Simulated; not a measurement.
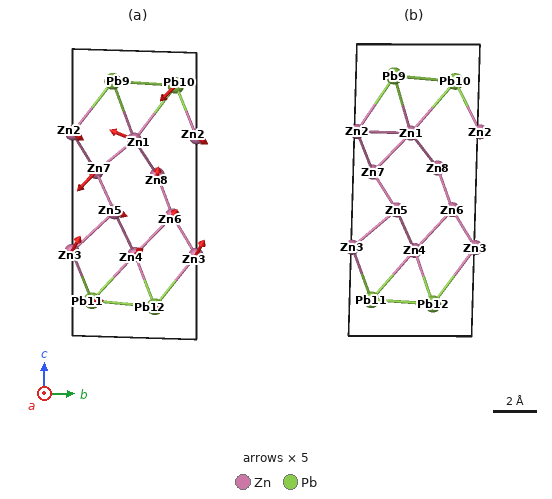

The structure of a crystal of Zn2Pb (a generated structure, set up in P1) (coarse preliminary run) before (left) and after (right) a relaxation, at one scale. The red arrows give the displacements (the part carried along by the change of the cell is left out), 5 times their true length.

Style: ball-and-stick. Shown: the cell of the calculation, along the a axis.

These are results of an electronic-structure code, DFT PBE, scalar-relativistic, plane waves, PAW, not measurements. Settings: plane-wave cutoff 420 eV; k-point mesh 6 × 4 × 2; occupations gaussian; smearing width 0.2 eV; no spin polarisation; cell and atoms relaxed; force threshold 0.025 eV/Å; at most 60 steps.

> What changed between the two?

The run was cut off at its time limit before the relaxation converged, so the last structure is only a point on the way. The energy falls by 0.417 eV per cell of the calculation in 2 geometry steps. Largest force component: 1 eV/Å at the start, 0.21 eV/Å at the end. Pressure: 0.05 GPa at the start and 0.07 GPa at the end. The largest move relative to the cell is that of Zn7, 0.27 Å along [−1 −2 −1]. Largest moves by element: Zn 0.27 Å, Pb 0.23 Å. The volume changes by −1.7 %, with a 3.420 → 3.327 Å (−2.7 %), b 5.856 → 5.808 Å (−0.8 %), c 13.531 → 13.772 Å (+1.8 %), α 91.8° → 88.5°, β 89.2° → 90.0°, γ 90.3° → 90.1°. Some distances before and after: Zn1–Zn2 3.338 → 2.925 Å, Zn6–Zn7 2.950 → 2.711 Å, Zn1–Zn7 2.344 → 2.579 Å, Pb9–Pb12 3.509 → 3.737 Å. Bond angles that change, for instance: Zn1–Zn7–Zn2 81.6° → 67.7°, Zn1–Zn7–Zn2 86.3° → 74.5°, Zn7–Zn2–Pb9 106.8° → 117.7°. The space group stays P1 (No. 1). The run took 9.2 min on 1 thread of Arm Neoverse N1, with other jobs on the host, peak memory 0.77 GiB.
